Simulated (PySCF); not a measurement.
## Electronic structure of CH$_{2}$Al$_{2}$Cl$_{3}$F$_{3}$ in real space

The calculation's input:

```
{"job": {"kind": "nmr", "xc": "PBE0", "basis": "pcSseg-1"}, "charge": 0, "multiplicity": 1}
F     -1.599402    -0.955066     2.026055
C     -1.763919     0.397651     1.603774
F     -2.540252     0.179104     0.427699
Al    -0.497317    -0.396278     0.297173
Cl     1.501544    -0.640458     1.101043
Al     2.174819     0.320319    -0.767135
F      2.431484    -0.935209    -1.806252
Cl     3.445143     1.847692    -0.432764
Cl     0.131446     1.009752    -1.229847
H     -2.424269     0.873397     2.330152
H     -0.853853    -1.698234    -0.416179
```

Run with:

```sh
OMP_NUM_THREADS=1 python probes_run.py task.json out
```

Geometry: GFN2-xTB.

Computed with PBE0/pcSseg-1, SCF density, gas phase, non-relativistic in PySCF 2.14.0.

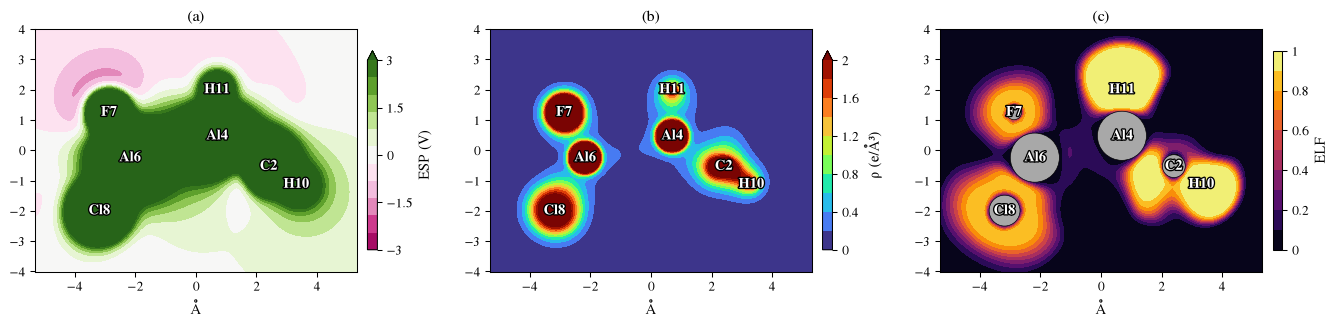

Figure 1. (a) electrostatic potential; (b) total electron density; (c) ELF on the plane of atoms C2, Al4 and H11. Grey discs cover the atomic cores in the ELF map.

Q: Describe what can be read from this map.

A: Atoms in the plane: C, Al, F, Cl and H. Al–F (1.65 Å): ρ at the midpoint is about 0.87 e/Å³; the ELF peaks at about 0.85 in the valence shell of F, 0.5 Å from its nucleus, and is about 0.30 at the midpoint. C–Al (1.99 Å): ρ is about 0.57 e/Å³ halfway; the ELF peaks at about 0.85 in the valence shell of C, 0.7 Å from its nucleus, and is about 0.70 at the midpoint. Al–Cl (2.01 Å): ρ is about 0.86 e/Å³ halfway; the ELF peaks at about 0.85 in the valence shell of Cl, 0.9 Å from its nucleus, and is about 0.80 at the midpoint. C–H (1.09 Å): ρ is about 2.1 e/Å³ halfway; the ELF climbs to about 1 towards the hydrogen, as it does in any bond to H; a covalent bond by its length. Al–H (1.53 Å): ρ is about 0.63 e/Å³ halfway; the ELF climbs to about 1 towards the hydrogen. The ELF also peaks beside Cl8 and F7, away from the bonds: lone-pair regions. In this plane, outside the dense part of the molecule, the potential is most negative (−1.4 V) near F7.

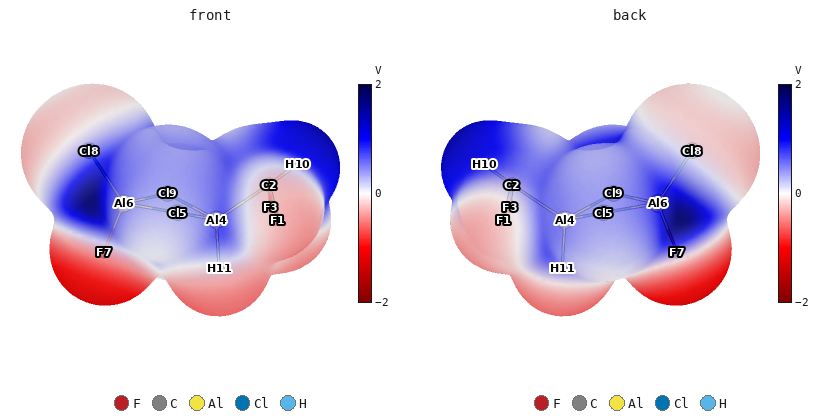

Figure 2. The electrostatic potential painted on the density surface at 0.001 e/bohr³, seen from the front and from behind; red is negative and blue positive.

Q: Where is the surface potential most negative and most positive?

A: The most negative region (about −1.2 V, or −28 kcal/mol for a unit charge) lies over F7, the most positive (about +1.8 V, or +42 kcal/mol for a unit charge) over Al6.

Q: What dipole moment does the calculation give?

A: Its dipole moment is 2.93 D.

The PBE0/pcSseg-1 NMR shielding run behind this (11 atoms in its input) needed 75 s of wall time on one thread of Arm Neoverse N1, with a peak memory of 0.88 GiB. The host was shared with other jobs.
